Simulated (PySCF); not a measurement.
**Frequency calculation, with input and output: PH4 (charge −1)**

The run: frequency calculation of PH4, charge −1. Method and program: RKS-based PBE0, P def2-TZVPD, H def2-TZVPD; non-relativistic Hamiltonian; density fitting (PySCF 2.14.0).

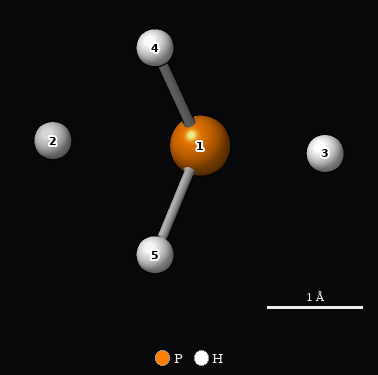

The structure as given in the input (ball-and-stick view, seen at a tilt; atoms are numbered from 1 in the order of the input).

### Input
```python
from pyscf import gto, scf, dft
mol = gto.M(atom='''
P      0.000000     0.000000    -0.064602
H      0.000000     1.685494     0.157586
H      0.000000    -1.685494     0.157586
H      1.092050     0.000000     0.836209
H     -1.092050     0.000000     0.836209''',
    basis={'P': 'def2-TZVPD', 'H': 'def2-TZVPD'},
    charge=-1, spin=0)
mf = dft.RKS(mol, xc='PBE0')
mf.grids.atom_grid = (75, 302)
aux = {'P': 'def2-universal-JKFIT', 'H': 'def2-universal-JKFIT'}
mf = mf.density_fit(auxbasis=aux)
mf.conv_tol = 1e-09
mf.diis_space = 10
mf.max_cycle = 60
mf.verbose = 4
mf.kernel()
```

The script is an equivalent of the set-up of the self-consistent field. The run itself was carried out by a driver, which started from the orbitals of the step before it where there was one and computed the further properties.

Machine: 2 threads of AMD EPYC (Zen 5), 64 GiB of memory available, shared host.

Launched with:
```bash
OMP_NUM_THREADS=2 python axn.py task.json out
```

### The program's output
```
init E= -343.554917825462
  HOMO = 0.0344740033207493  LUMO = 0.169474043405311  gap/eV = 3.67354
cycle= 1 E= -343.554917825463  delta_E= -5.68e-13  |g|= 1.18e-06  |ddm|= 8.43e-06
  HOMO = 0.0344740652023159  LUMO = 0.169473999387877  gap/eV = 3.67354
Extra cycle  E= -343.554917825464  delta_E= -1.53e-12  |g|= 9.77e-07  |ddm|= 4.91e-06
converged SCF energy = -343.554917825464
```

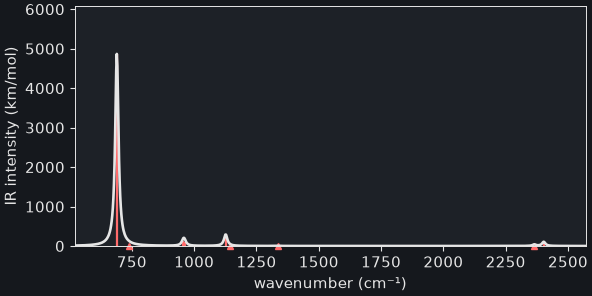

Harmonic infrared spectrum, unscaled: sticks (degenerate modes added up, dark ones marked on the axis) with a Lorentzian envelope of 16 cm⁻¹ full width, scaled to the tallest stick. 9 modes from 690 to 2403 cm⁻¹, none imaginary. The strongest line is at 690 cm⁻¹ (4867 km/mol). All modes, in cm⁻¹ (km/mol): 690 (4867), 737 (1.8), 956 (125), 961 (98), 1126 (293), 1143 (0.0), 1336 (6.0), 2365 (38), 2403 (105).

### Results in brief

| quantity | value |
| --- | --- |
| outcome | converged |
| total energy | −343.554918 hartree |
| HOMO | 0.94 eV |
| LUMO | 4.61 eV |
| zero-point energy | 0.026691 hartree |
| wavenumbers, lowest and highest | 690 and 2403 cm⁻¹ |
| wall time | 10 s (CPU time 22 s) |
| peak memory | 1.1 GiB |

The highest filled orbital lies above zero: either the extra electron isn't bound at this level, or the self-interaction error of the functional lifts the level.
